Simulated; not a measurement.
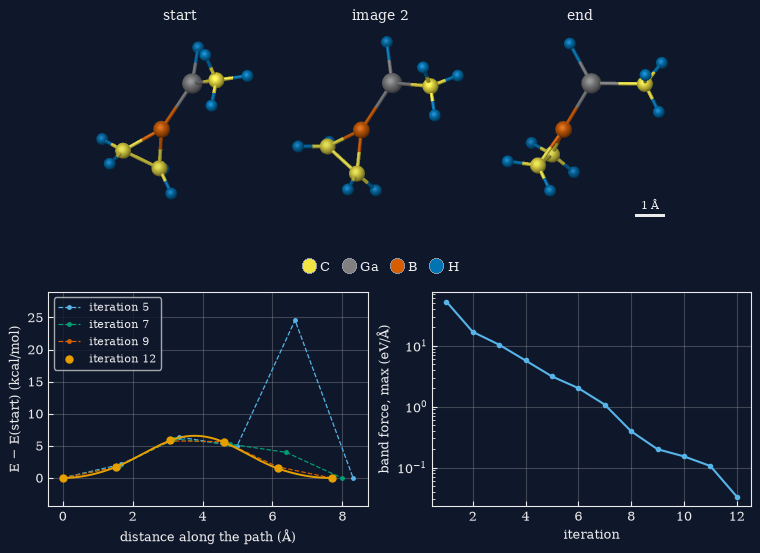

NEB run on C3H8BGa. Images are numbered from 0 (start) to 5 (end). The plot follows the band through its iterations. The picture is a ball-and-stick view, seen from a free direction.

Method: RKS B3LYP/def2-SVP. Set-up: 4 movable images; no climbing image; force threshold 0.05 eV/Å; iteration limit 60; starting path through a guess of the saddle point.

> How did the profile develop, and is the result final?

The run is converged, with reservations. The band converged in 12 iterations. The largest component of the band force went from 53 to 0.033 eV/Å. No image climbed, so unless symmetry puts the highest image on the saddle point, the true maximum along this path can be higher. The first iteration put the highest image at 674.44 kcal/mol. The two ends have the same energy, and the highest point, image 2, lies 5.83 kcal/mol above the start.

Run time: the B3LYP/def2-SVP path search behind this (13 atoms in its input) took 6.3 min on 2 threads of Arm Neoverse N1, with a peak memory of 0.35 GiB. The host was shared, so the time is rough. The program was a development build.
